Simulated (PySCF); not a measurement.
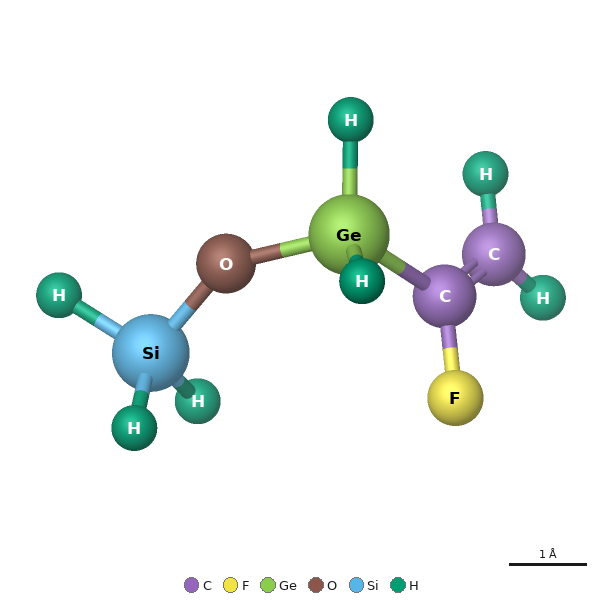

Multiple sticks mark multiple bonds (one Kekulé form).

Geometry: an end point of a reaction path computed with GFN2-xTB.

Q: Give the formula.

A: C₂H₇FGeOSi, 13 atoms: 2 carbon, 7 hydrogen, 1 fluorine, 1 germanium, 1 oxygen and 1 silicon.

Q: Write the SMILES.

A: C=[C](F)[GeH2][O][SiH3]

Q: Count the bonded pairs by element.

A: 3 Si–H, 2 C–H, 2 Ge–H, 1 C–C, 1 C–F, 1 C–Ge, 1 Ge–O, 1 O–Si.

Q: Name some functional groups or characteristic bonds that it holds.

A: Among them: alkene, C–F bond, Si–H bond, Si–O bond.

Cost: the PBE0/pcSseg-1 NMR shielding run behind this (13 atoms in its input) took 35 s of wall time on one thread (processor not recorded).
